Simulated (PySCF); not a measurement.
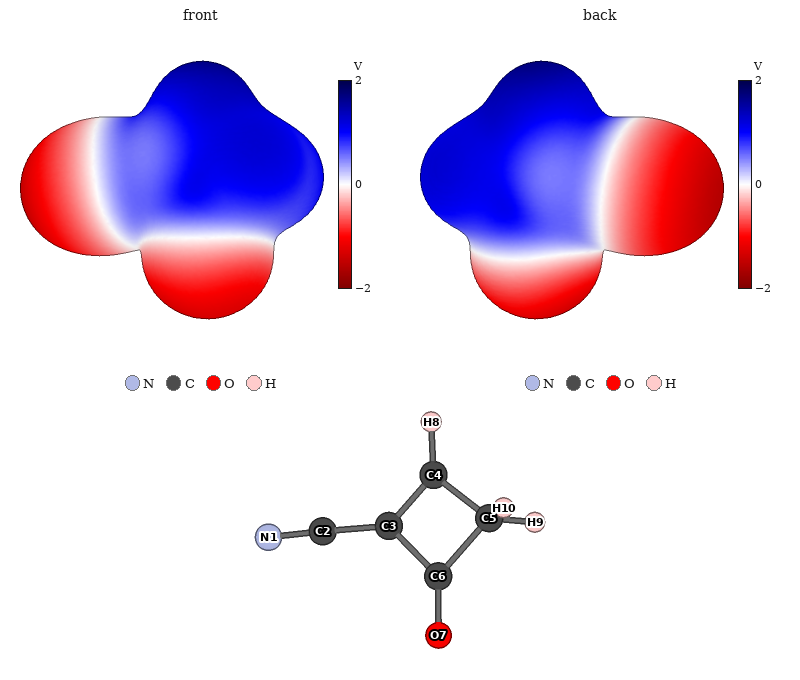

C5H3NO (SMILES N#CC1=CCC1=O). The electrostatic potential painted on the density surface at 0.001 e/bohr³, seen from the front and from behind; red is negative and blue positive. The bare structure is drawn below in the same view.

Geometry: GFN2-xTB.

Level of theory: PBE0/def2-SVPD, SCF density, gas phase (PySCF).

Input file:

```
{"job": {"kind": "uv", "xc": "PBE0", "basis": "def2-SVPD", "nstates": 6, "ntriplets": 2}, "charge": 0, "multiplicity": 1}
N      3.266037     0.503884     0.152761
C      2.134227     0.317663     0.131134
C      0.752383     0.102707     0.070277
C     -0.178830    -0.392001     0.914026
C     -1.340426    -0.222484    -0.029284
C     -0.277933     0.343969    -0.992947
O     -0.286669     0.781566    -2.098009
H     -0.130314    -0.778190     1.915552
H     -1.822403    -1.140791    -0.364185
H     -2.107189     0.488331     0.278147
```

Run with:

```sh
OMP_NUM_THREADS=1 python probes_run.py task.json out
```

Describe the electrostatic potential map.

Answer. The most negative region (about −1.5 V, or −35 kcal/mol for a unit charge) lies over N1, the most positive (about +1.7 V, or +39 kcal/mol for a unit charge) over H8. N1 is a likely acceptor of a hydrogen bond.

Timing: the TDDFT PBE0/def2-SVPD run behind this (10 atoms in its input) took 16 s (wall time) on one thread of Arm Neoverse V2, with a peak memory of 0.71 GiB. The host was shared, so the time is rough.
